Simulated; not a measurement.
# K3Cl: one candidate structure, part 2 of 2

Aim: relax K3Cl from this start, TiAl3 (D0_22) type (I4/mmm, No. 139), and see where it ends.

DFT PBE, scalar-relativistic, plane waves, PAW. The steps go on from the part before.

## 4. Relaxing cell and atoms

input.yaml

```yaml
crystal:
  lattice:
    - [-2.7289674597, 2.7289674597, 6.7817568645]
    - [2.7289674597, -2.7289674597, 6.7817568645]
    - [2.7289674597, 2.7289674597, -6.7817568645]
  atoms:
    - { symbol: K, position: [0.5, 0.5, 0.0] }
    - { symbol: K, position: [0.25, 0.75, 0.5] }
    - { symbol: K, position: [0.75, 0.25, 0.5] }
    - { symbol: Cl, position: [0.0, 0.0, 0.0] }
basis:
  ecutwfc: 420
kpoints:
  mp_grid: { grid: [12, 12, 12] }
hamiltonian:
  xc: pbe
scf:
  occupations: { method: gaussian, width: 0.1 }
output:
  forces: true
  stress: true
  eigenvalues: true
relax:
  adjacent_minimum: "off"
  f_tol: 0.01
  max_steps: 80
  cell: { stress_tol: 0.05 }
```

Launch:

```
$ dft run input.yaml --threads 1 --pin off --max-ram 2560MiB --backend cpu --events-out ev --progress --plain --runs-dir out
```

The log of the run:

```text
Warning: RAYON_NUM_THREADS=1 ignored (pool sized by the plan → 1); use --threads N
basis.fft_grid_basis auto: the FFT boxes are laid along the combinations [[1, 0, 1], [0, 1, 1], [0, 0, 1]] of the cell's own vectors, 5.458, 5.458 and 7.803 Å long. The dense box has 40×40×54 points. Along the cell's own vectors, as sized, it would have 54×54×54, 1.82 times as many. Of the 16 symmetry operations that the crystal satisfies within crystal.symmetry.tolerance (time reversal apart; of a slab, those that keep its plane) the dense box along the cell's own vectors carries 16, and the one as laid loses 12 of those. basis.fft_grid_basis: typed keeps the cell's own vectors: state it where this run's energies or levels are differenced outside the engine with another run's, or held beside a run that keeps those vectors.
Engine: dft, aarch64-unknown-linux-gnu
Pseudopotentials: kind: paw
Pseudopotential: K, paw, valence charge 9, recommended cutoff 420 eV (normal), K.paw
Pseudopotential: Cl, paw, valence charge 7, recommended cutoff 420 eV (normal), Cl.paw
Functional definition: PBE
  parameter kappa = 0.804
  parameter beta = 0.06672455060314922
  exchange = pbe_x(kappa = kappa, mu = beta*pi^2/3)
  correlation = pbe_c(beta = beta)
Crystal: 4 atoms, lattice volume = 202.022 Å³
Basis set: ecut = 420 eV, 3919 PW (Γ), FFT grids on a1+a3, a2+a3, a3, exchange–correlation on 80×80×108 points (8 copies of the dense FFT grid, shifted against one another)
Bands: 21, of which v1, the nominal top of the filled ones, is band 17 counted from 1 (16 counted from 0)
Symmetry: 16 space group operations
Space group: I4/mmm (ITA 139), of the structure as read, at distance tolerance 5.9e-5 Å
k-points: 163 of 1728
Non-local potential: K, projectors of the file, l = 0: 3, l = 1: 2, l = 2: 2
Non-local potential: Cl, projectors of the file, l = 0: 2, l = 1: 2, l = 2: 2
PAW form: soft (Blöchl's): semilocal exchange-correlation on the pseudo side does not see the compensation charge
PAW one-centre angular grid: K, 110 points (default); XC on 64 Gauss nodes
PAW one-centre angular grid: Cl, 110 points (default); XC on 64 Gauss nodes
Initial density: superposition of atomic densities (neutral atoms: chi_scale 0, normalization atom), corrected by the library's trained network
Initial wavefunctions: pseudopotential atomic-orbital guess
Functional: x = pbe(κ = 0.804, μ = 0.2195149727645171), c = pbe(β = 0.06672455060314922)
SCF iter   1: F=—  HF=-5695.311660 eV  |F-HF|=—  |Δ(HF+E_count)|=         —  Δρ=1.43e-3  dr2=1.62e-2  ethr=1.77e-3  ⟨swp⟩=6.2  Hψ=17442  notcnv=0
preconditioner: auto → LDOS  [metal: Δε(μ)=0.011 eV  Ē_g=4.420 eV  σ=0.100 eV  W_gap=0.06  n_scr=32 (ndim 8)  ℏωp=7.4 eV  f_vac=0.022  D(μ)=2.15/eV (n_scr^D=10)  β→1.0]
SCF iter   2: F=—  HF=-5695.307613 eV  |F-HF|=—  |Δ(HF+E_count)|=   4.05e-3  Δρ=9.10e-4  dr2=3.16e-3  ethr=4.77e-5  ⟨swp⟩=2.0  Hψ=7318  notcnv=0
SCF iter   3: F=—  HF=-5695.307899 eV  |F-HF|=—  |Δ(HF+E_count)|=   2.86e-4  Δρ=6.54e-4  dr2=9.51e-4  ethr=9.31e-6  ⟨swp⟩=2.0  Hψ=5883  notcnv=0
SCF iter   4: F=—  HF=-5695.307675 eV  |F-HF|=—  |Δ(HF+E_count)|=   2.24e-4  Δρ=7.42e-5  dr2=2.28e-5  ethr=2.80e-6  ⟨swp⟩=2.0  Hψ=5905  notcnv=0
SCF iter   5: F=—  HF=-5695.307781 eV  |F-HF|=—  |Δ(HF+E_count)|=   1.06e-4  Δρ=2.07e-5  dr2=2.04e-6  ethr=6.71e-8  ⟨swp⟩=2.0  Hψ=4121  notcnv=0
SCF iter   6: F=—  HF=-5695.307781 eV  |F-HF|=—  |Δ(HF+E_count)|=   6.32e-7  Δρ=8.57e-6  dr2=2.87e-7  ethr=6.01e-9  ⟨swp⟩=2.0  Hψ=4085  notcnv=0
SCF iter   7: F=-5695.307781 eV  HF=-5695.307781 eV  |F-HF|=1.66e-8  |Δ(HF+E_count)|=   9.30e-8  Δρ=4.06e-6  dr2=5.30e-8  ethr=2.94e-10  ⟨swp⟩=6.4  Hψ=15720  notcnv=0
SCF 1 converged in 7 iterations: F = -5695.307781 eV  dr2 = 5.30e-8
relax step   1: F+E_penalty+E_count = -5695.30778125 eV  Δ(F+E_penalty+E_count) = +0.000e0 eV  max|allowed force component| = 8.674e-19 eV/Å  Δτ_max = 0.0000 Å  P = +0.092 GPa  Ω = 202.022 Å³  (7 SCF iters, dr2 threshold 1.00e-7 eV, accepted)
Crystal: 4 atoms, lattice volume = 202.546 Å³
Basis set: ecut = 420 eV, 3943 PW (Γ), FFT grids on a1+a3, a2+a3, a3, exchange–correlation on 80×80×108 points (8 copies of the dense FFT grid, shifted against one another)
Initial density: handed on by an earlier stage of this run
Initial wavefunctions: those handed on with the density
iter 1 solved again at ethr=5.97e-7 eV; its pass at ethr=3.10e-3 eV (dr2=2.03e-4 eV) is discarded
SCF iter   1: F=—  HF=-5695.309623 eV  |F-HF|=—  |Δ(HF+E_count)|=         —  Δρ=1.26e-4  dr2=7.37e-5  ethr=5.97e-7  ⟨swp⟩=2.9  Hψ=19072  notcnv=0
preconditioner: auto → LDOS  [metal: Δε(μ)=0.010 eV  Ē_g=4.496 eV  σ=0.100 eV  W_gap=0.05  n_scr=32 (ndim 8)  ℏωp=7.4 eV  f_vac=0.025  D(μ)=2.16/eV (n_scr^D=10)  β→1.0]
SCF iter   2: F=—  HF=-5695.309598 eV  |F-HF|=—  |Δ(HF+E_count)|=   2.51e-5  Δρ=7.31e-5  dr2=1.47e-5  ethr=2.17e-7  ⟨swp⟩=2.0  Hψ=4255  notcnv=0
SCF iter   3: F=—  HF=-5695.309594 eV  |F-HF|=—  |Δ(HF+E_count)|=   3.57e-6  Δρ=1.79e-5  dr2=1.50e-6  ethr=4.32e-8  ⟨swp⟩=3.0  Hψ=6513  notcnv=0
SCF iter   4: F=-5695.309594 eV  HF=-5695.309594 eV  |F-HF|=4.19e-9  |Δ(HF+E_count)|=   1.24e-7  Δρ=6.78e-6  dr2=2.23e-7  ethr=7.35e-10  ⟨swp⟩=5.7  Hψ=15097  notcnv=0
SCF 2 converged in 4 iterations: F = -5695.309594 eV  dr2 = 2.23e-7
relax step   2: F+E_penalty+E_count = -5695.30959416 eV  Δ(F+E_penalty+E_count) = -1.813e-3 eV  max|allowed force component| = 6.505e-19 eV/Å  Δτ_max = 0.0000 Å  P = +0.082 GPa  Ω = 202.546 Å³  energy of the carried Pulay correction = -1.244e-6 eV  (4 SCF iters, dr2 threshold 2.50e-7 eV, accepted)
Crystal: 4 atoms, lattice volume = 207.334 Å³
Basis set: ecut = 420 eV, 4055 PW (Γ), FFT grids on a1+a3, a2+a3, a3, exchange–correlation on 80×80×108 points (8 copies of the dense FFT grid, shifted against one another)
iter 1 solved again at ethr=1.85e-5 eV; its pass at ethr=3.10e-3 eV (dr2=6.27e-3 eV) is discarded
SCF iter   1: F=—  HF=-5695.322494 eV  |F-HF|=—  |Δ(HF+E_count)|=         —  Δρ=1.21e-3  dr2=6.65e-3  ethr=1.85e-5  ⟨swp⟩=3.0  Hψ=22307  notcnv=0
preconditioner: auto → LDOS  [metal: Δε(μ)=0.005 eV  Ē_g=4.509 eV  σ=0.100 eV  W_gap=0.03  n_scr=32 (ndim 8)  ℏωp=7.3 eV  f_vac=0.031  D(μ)=1.96/eV (n_scr^D=10)  β→1.0]
SCF iter   2: F=—  HF=-5695.320847 eV  |F-HF|=—  |Δ(HF+E_count)|=   1.65e-3  Δρ=7.38e-4  dr2=1.67e-3  ethr=1.85e-5  ⟨swp⟩=2.0  Hψ=4255  notcnv=0
SCF iter   3: F=—  HF=-5695.320467 eV  |F-HF|=—  |Δ(HF+E_count)|=   3.79e-4  Δρ=1.91e-4  dr2=1.70e-4  ethr=4.91e-6  ⟨swp⟩=2.0  Hψ=4257  notcnv=0
SCF iter   4: F=—  HF=-5695.320547 eV  |F-HF|=—  |Δ(HF+E_count)|=   7.94e-5  Δρ=8.11e-5  dr2=2.60e-5  ethr=5.00e-7  ⟨swp⟩=2.1  Hψ=6189  notcnv=0
SCF iter   5: F=—  HF=-5695.320550 eV  |F-HF|=—  |Δ(HF+E_count)|=   3.39e-6  Δρ=4.28e-5  dr2=4.25e-6  ethr=7.64e-8  ⟨swp⟩=2.0  Hψ=5797  notcnv=0
SCF iter   6: F=-5695.320549 eV  HF=-5695.320549 eV  |F-HF|=4.27e-8  |Δ(HF+E_count)|=   8.92e-7  Δρ=5.47e-6  dr2=9.44e-8  ethr=6.23e-10  ⟨swp⟩=4.5  Hψ=18417  notcnv=0
SCF 3 converged in 6 iterations: F = -5695.320549 eV  dr2 = 9.44e-8
relax step   3: F+E_penalty+E_count = -5695.32054942 eV  Δ(F+E_penalty+E_count) = -1.096e-2 eV  max|allowed force component| = 1.830e-19 eV/Å  Δτ_max = 0.0000 Å  P = +0.018 GPa  Ω = 207.334 Å³  energy of the carried Pulay correction = -1.036e-5 eV  (6 SCF iters, dr2 threshold 2.12e-7 eV, accepted)
Crystal: 4 atoms, lattice volume = 208.520 Å³
Basis set: ecut = 420 eV, 4057 PW (Γ), FFT grids on a1+a3, a2+a3, a3, exchange–correlation on 80×80×108 points (8 copies of the dense FFT grid, shifted against one another)
iter 1 solved again at ethr=1.20e-6 eV; its pass at ethr=3.10e-3 eV (dr2=4.08e-4 eV) is discarded
SCF iter   1: F=—  HF=-5695.321100 eV  |F-HF|=—  |Δ(HF+E_count)|=         —  Δρ=3.09e-4  dr2=4.24e-4  ethr=1.20e-6  ⟨swp⟩=2.7  Hψ=21565  notcnv=0
preconditioner: auto → LDOS  [metal: Δε(μ)=0.010 eV  Ē_g=4.442 eV  σ=0.100 eV  W_gap=0.06  n_scr=32 (ndim 8)  ℏωp=7.3 eV  f_vac=0.031  D(μ)=1.92/eV (n_scr^D=10)  β→1.0]
SCF iter   2: F=—  HF=-5695.321005 eV  |F-HF|=—  |Δ(HF+E_count)|=   9.54e-5  Δρ=1.92e-4  dr2=1.16e-4  ethr=1.20e-6  ⟨swp⟩=2.0  Hψ=4250  notcnv=0
SCF iter   3: F=—  HF=-5695.320982 eV  |F-HF|=—  |Δ(HF+E_count)|=   2.32e-5  Δρ=4.50e-5  dr2=1.00e-5  ethr=3.40e-7  ⟨swp⟩=2.0  Hψ=4171  notcnv=0
SCF iter   4: F=—  HF=-5695.320985 eV  |F-HF|=—  |Δ(HF+E_count)|=   3.44e-6  Δρ=1.54e-5  dr2=1.40e-6  ethr=2.95e-8  ⟨swp⟩=2.0  Hψ=4020  notcnv=0
SCF iter   5: F=—  HF=-5695.321078 eV  |F-HF|=—  |Δ(HF+E_count)|=   9.27e-5  Δρ=3.90e-6  dr2=5.14e-8  ethr=4.12e-9  ⟨swp⟩=2.1  Hψ=4170  notcnv=0
SCF iter   6: F=-5695.321078 eV  HF=-5695.321078 eV  |F-HF|=9.37e-11  |Δ(HF+E_count)|=   1.06e-8  Δρ=1.17e-6  dr2=2.60e-9  ethr=2.79e-11  ⟨swp⟩=5.1  Hψ=13947  notcnv=0
SCF 4 converged in 6 iterations: F = -5695.321078 eV  dr2 = 2.60e-9
relax step   4: F+E_penalty+E_count = -5695.32107791 eV  Δ(F+E_penalty+E_count) = -5.285e-4 eV  max|allowed force component| = 5.150e-19 eV/Å  Δτ_max = 0.0000 Å  P = +0.009 GPa  Ω = 208.520 Å³  energy of the carried Pulay correction = -1.235e-5 eV  (6 SCF iters, dr2 threshold 9.50e-9 eV, accepted)
Basis set: ecut = 420 eV, 4057 PW (Γ), FFT grids on a1+a3, a2+a3, a3, exchange–correlation on 72×72×120 points (8 copies of the dense FFT grid, shifted against one another)
Initial wavefunctions: pseudopotential atomic-orbital guess (no wavefunctions were taken with the density)
iter 1 solved again at ethr=2.69e-7 eV; its pass at ethr=3.10e-3 eV (dr2=9.15e-5 eV) is discarded
SCF iter   1: F=—  HF=-5695.321074 eV  |F-HF|=—  |Δ(HF+E_count)|=         —  Δρ=1.85e-5  dr2=5.93e-8  ethr=2.69e-7  ⟨swp⟩=3.5  Hψ=26925  notcnv=0
eigensolver tolerance schedule: the retry pair's looser diagonalisation over-reported the residual by 1543.25 of it (diagonalisation noise at 0.15 of the residual, at the tolerance the schedule requests for it); recorded, not acted on — ethr = c·dr2/N_el stays at c = 1.0e-1
preconditioner: auto → LDOS  [metal: Δε(μ)=0.010 eV  Ē_g=4.424 eV  σ=0.100 eV  W_gap=0.06  n_scr=32 (ndim 8)  ℏωp=7.3 eV  f_vac=0.030  D(μ)=1.92/eV (n_scr^D=10)  β→1.0]
SCF iter   2: F=—  HF=-5695.321131 eV  |F-HF|=—  |Δ(HF+E_count)|=   5.65e-5  Δρ=1.11e-6  dr2=1.55e-9  ethr=1.74e-10  ⟨swp⟩=2.1  Hψ=6259  notcnv=0
SCF iter   3: F=—  HF=-5695.321131 eV  |F-HF|=—  |Δ(HF+E_count)|=   1.76e-9  Δρ=4.27e-7  dr2=3.90e-10  ethr=4.56e-12  ⟨swp⟩=2.0  Hψ=6212  notcnv=0
SCF iter   4: F=-5695.321131 eV  HF=-5695.321131 eV  |F-HF|=2.73e-12  |Δ(HF+E_count)|=  7.64e-11  Δρ=1.04e-7  dr2=2.74e-11  ethr=1.00e-12  ⟨swp⟩=3.8  Hψ=15475  notcnv=0
SCF 5 converged in 4 iterations: F = -5695.321131 eV  dr2 = 2.74e-11
relax step   5: F+E_penalty+E_count = -5695.32113084 eV  Δ(F+E_penalty+E_count) = -5.293e-5 eV  max|allowed force component| = 1.897e-19 eV/Å  Δτ_max = 0.0000 Å  P = +0.009 GPa  Ω = 208.520 Å³  stress off target by 1.17e-2 GPa  SCF on the basis re-selected at this cell (its energy is not comparable with the rows above)  (4 SCF iters)
basis re-selected at this cell: Δ(F+E_penalty+E_count) = -5.293e-5 eV, ΔP = +0.001 GPa vs the last step (what re-selecting the basis moved, of the pressure what is left beyond the Pulay correction that the steps carried, after the strain that the cell walked since its last selection, with what the two solves' SCF thresholds leave and, on support functions, any second-order correction that the steps lacked; it is no measure of the basis error at this ecutwfc). The dense FFT grid was sized anew with the basis: this SCF ran on 36×36×60 points, the steps before it on 40×40×54, so part of this shift can come from that change (see relax.cell in the input reference). This SCF's stress stands 1.17e-2 GPa from its target on what of the cell is left free (relax.cell.stress_tol is 5.00e-2 GPa) and its largest allowed force component is 1.90e-19 eV/Å (relax.f_tol is 1.00e-2 eV/Å): within both
SCF converged after 4 iterations
Free energy (F): -5695.321131 eV
Harris-Foulkes:  -5695.321131 eV  (|F-HF|=2.73e-12)
Internal energy: -5695.311508 eV  (E = F + TS)
E sigma→0 (E₀):  -5695.316319 eV
Entropy (-TS):   -0.009623 eV (-2.406 meV/atom)
Fermi energy:    2.864177 eV
--- Per-component energies (eV) ---
  E_band       = -436.568080
  E_kinetic    = 918.062962
  E_local      = -2388.669246  (includes V_loc(G=0)·N_el)
  E_nonlocal   = 67.527411
  E_hartree    = 831.473083
  E_xc         = -509.778240
  E_vxc        = -612.852604  (∫ρ·V_xc dr)
  E_paw        = -3004.830811  (= ΣΔE_a)
  E_vpaw       = -83.582971  (= ΣTr[D̂ρ^β])
  E_aug_tail   = 0.000080  (compensation charges beyond the density's cutoff)
  E_ewald      = -1609.096747
  E_smearing   = -0.009623  (= −TS)
  E_closure    = -0.000000  (closes the sum)
  Σ components = -5695.321131   (vs F -5695.321131, Δ=0.00e0)
--- Forces (eV/Å), atoms counted from 1 ---
  atom   1  K      0.00000000     0.00000000     0.00000000
  atom   2  K      0.00000000    -0.00000000     0.00000000
  atom   3  K      0.00000000     0.00000000     0.00000000
  atom   4  Cl    -0.00000000     0.00000000    -0.00000000
  max |Σ_I F_I| component: 1.08e-19 eV/Å
--- Stress (GPa, compression-positive) ---
        0.008223       0.000000       0.000000
        0.000000       0.008223      -0.000000
       -0.000000      -0.000000       0.011736
  P = ⅓ Tr σ = 0.0094 GPa (0.094 kbar)
--- Band table (eV; the first three rows and the last of 163) ---
  k-point 0: bands = ["-29.5844", "-29.5446", "-29.4702", "-13.1739", "-13.1739", "-13.0958", "-13.0171", "-12.9614", "-12.9500", "-12.9500", "-12.9179", "-12.9179", "-12.3120", "-0.7285", "-0.6725", "-0.6725", "0.9329", "3.7766", "4.1484", "4.9981", "5.6815"]
  k-point 1: bands = ["-29.5831", "-29.5460", "-29.4702", "-13.1769", "-13.1577", "-13.0928", "-13.0195", "-12.9676", "-12.9619", "-12.9484", "-12.9222", "-12.9179", "-12.3075", "-0.7252", "-0.7097", "-0.6852", "1.0407", "3.7747", "4.2622", "5.0054", "5.6630"]
  k-point 2: bands = ["-29.5794", "-29.5495", "-29.4702", "-13.1848", "-13.1130", "-13.0845", "-13.0261", "-13.0166", "-12.9635", "-12.9439", "-12.9299", "-12.9180", "-12.2982", "-0.7873", "-0.7190", "-0.7158", "1.3387", "3.7748", "4.5726", "5.0271", "5.0803"]
  k-point 162: bands = ["-29.5844", "-29.5446", "-29.4703", "-13.1747", "-13.1747", "-13.0804", "-13.0170", "-12.9800", "-12.9482", "-12.9482", "-12.9188", "-12.9188", "-12.3088", "-0.8432", "-0.6697", "-0.6697", "1.6081", "2.6070", "4.0645", "5.2396", "5.5894"]
--- Relaxed structure (4 steps of the walk, 4 accepted, 1 SCFs on fresh bases) ---
  F+E_penalty+E_count = -5695.32113084 eV   max|allowed force component| = 1.897e-19 eV/Å   (the final SCF, on the basis selected at the relaxed cell)
  cell:  # Å, volume = 208.5196 Å³
    - [-2.6855532583146466, 2.6855532583146466, 7.228020530611764]
    - [2.6855532583146466, -2.6855532583146466, 7.228020530611764]
    - [2.6855532583146466, 2.6855532583146466, -7.228020530611764]
  atoms:
    - { symbol: K, position: [0.5, 0.5, 8.860394350974224e-37] }
    - { symbol: K, position: [0.24999999999999997, 0.7500000000000001, 0.5000000000000001] }
    - { symbol: K, position: [0.7500000000000001, 0.24999999999999997, 0.5000000000000001] }
    - { symbol: Cl, position: [-1.7927566843282263e-35, 4.3919077128653567e-35, 2.4216592311618835e-35] }
```

Wall time 3 min (1 thread of Arm Neoverse V1, shared host); peak memory 0.8 GiB.

Step by step:

```csv
step,energy from step 1 (eV/cell),largest force component (eV/Å),pressure (GPa),volume (Å³)
1,0.0000,0.0000,0.09,202.02
2,-0.0018,0.0000,0.08,202.55
3,-0.0128,0.0000,0.02,207.33
4,-0.0133,0.0000,0.01,208.52
5,-0.0133,0.0000,0.01,208.52
```

Step 1 is the start. Step 5 repeats the geometry before it on a plane-wave basis chosen anew for that cell, so its energy need not be comparable with the rows above.

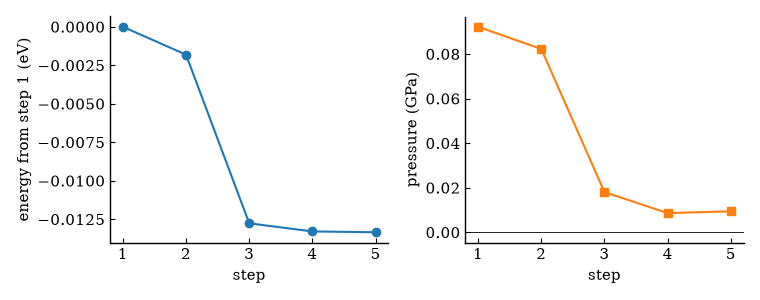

Energy and pressure along the relaxation.

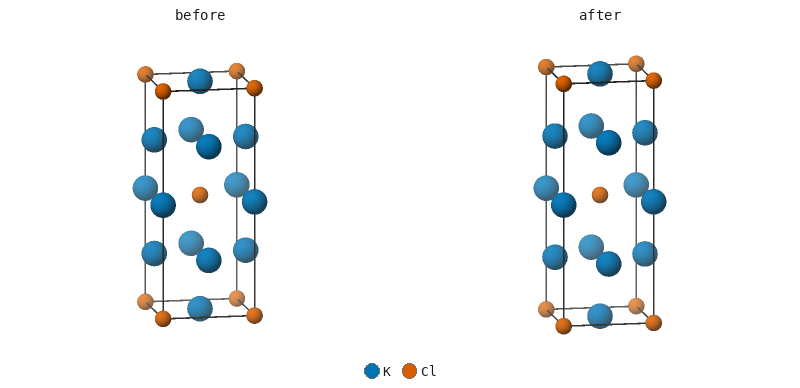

The structure before (left) and after (right) the relaxation, drawn at the same scale.

Lengths and angles in the start's conventional setting:

|  | before | after | change |
| --- | --- | --- | --- |
| a (Å) | 5.458 | 5.371 | -1.6 % |
| b (Å) | 5.458 | 5.371 | -1.6 % |
| c (Å) | 13.564 | 14.456 | +6.6 % |
| volume (Å³/atom) | 50.51 | 52.13 | +3.2 % |
| shortest distance (Å) | 3.859 | 3.798 | -1.6 % |
| space group (0.01 Å) | I4/mmm | I4/mmm | same |

Forces and stress were held to the start's 16 operations: a distortion of lower symmetry was not tested.

## 5. Changed: occupations.method cold, occupations.width 0.05, mixing.algorithm msr1, mixing.beta 0.1, mixing.ndim 8, accuracy medium, ecutwfc left out

input.yaml

```yaml
crystal:
  lattice:
    - [-2.6855532583, 2.6855532583, 7.2280205306]
    - [2.6855532583, -2.6855532583, 7.2280205306]
    - [2.6855532583, 2.6855532583, -7.2280205306]
  atoms:
    - { symbol: K, position: [0.5, 0.5, 0.0] }
    - { symbol: K, position: [0.25, 0.75, 0.5] }
    - { symbol: K, position: [0.75, 0.25, 0.5] }
    - { symbol: Cl, position: [0.0, 0.0, 0.0] }
kpoints:
  mp_grid: { grid: [12, 12, 12] }
hamiltonian:
  xc: pbe
scf:
  occupations: { method: cold, width: 0.05 }
  mixing: { algorithm: msr1, beta: 0.1, ndim: 8 }
output:
  forces: true
  eigenvalues: true
  stress: true
accuracy: medium
```

Launch:

```
$ dft run input.yaml --threads 1 --pin off --max-ram 2560MiB --backend cpu --events-out ev --progress --plain --runs-dir out
```

The log of the run, cut to the lines that bear on the results:

```text
Warning: RAYON_NUM_THREADS=1 ignored (pool sized by the plan → 1); use --threads N
[...]
[... 4 set-up lines as earlier in the session ...]
[...]
Crystal: 4 atoms, lattice volume = 208.520 Å³
Basis set: ecut = 420 eV, 4057 PW (Γ), FFT grids on a1+a3, a2+a3, a3, exchange–correlation on 72×72×120 points (8 copies of the dense FFT grid, shifted against one another)
Bands: 21, of which v1, the nominal top of the filled ones, is band 17 counted from 1 (16 counted from 0)
[... 2 set-up lines as earlier in the session ...]
k-points: 163 of 1728
[...]
SCF converged after 8 iterations
Stability not checked: this state was not tested for a lower state beside it, because cold or Methfessel-Paxton smearing, or corrected tetrahedra, fill the levels in a way that the test cannot read (fill_not_monotonic; see scf.lower_state_search)
Free energy (F): -5695.316577 eV
[...]
E sigma→0 (E₀):  -5695.316602 eV
Entropy (-TS):   0.000073 eV (0.018 meV/atom)
Fermi energy:    2.867018 eV
[...]
--- Forces (eV/Å), atoms counted from 1 ---
  atom   1  K      0.00000000     0.00000000     0.00000000
  atom   2  K      0.00000000     0.00000000     0.00000000
  atom   3  K      0.00000000     0.00000000     0.00000000
  atom   4  Cl    -0.00000000     0.00000000    -0.00000000
[...]
--- Stress (GPa, compression-positive) ---
        0.003532      -0.000000      -0.000000
       -0.000000       0.003532      -0.000000
        0.000000      -0.000000       0.017090
  P = ⅓ Tr σ = 0.0081 GPa (0.081 kbar)
--- Band table (eV; the first three rows and the last of 163) ---
[... band rows left out ...]
[...]
```

Wall time 35 s (1 thread of Arm Neoverse V1, shared host); peak memory 0.75 GiB.

| run | ending | energy change | pressure (GPa) | gap (eV) | force (eV/Å) | cycles | time |
| --- | --- | --- | --- | --- | --- | --- | --- |
| step 4 | converged | 0 | 0.0 | 0.00 | 0.00 | - | 3 min |
| variant | converged | -0.1 meV/atom (σ→0) | 0.0 | 0.00 | 0.00 | 8 | 35 s |

Changing the smearing, mixing and accuracy level hardly moves the energy: -0.1 meV/atom.

## 6. Results

What follows sums up all 2 parts. Changes of volume or cell count from the first structure of part 1.

Formation energies count from the elements, computed with the same settings in runs not shown here.

```
                          quantity                                                                       value
               cell (conventional)  a = 5.371 Å, b = 5.371 Å, c = 14.456 Å, α = 90.00°, β = 90.00°, γ = 90.00°
                       space group                                                            I4/mmm (No. 139)
                            volume                                                               52.13 Å³/atom
                   gap on the mesh                                                                none (metal)
formation energy from the elements                                                              -0.630 eV/atom
```

In words: The space group stayed I4/mmm, and from the first guess the volume went from 34.10 to 52.13 Å³/atom. With -0.63 eV/atom it lies under the elements, which doesn't yet make it stable against other compounds of them. Spin polarisation is off in the runs that give these values; a magnetic solution could lie lower.
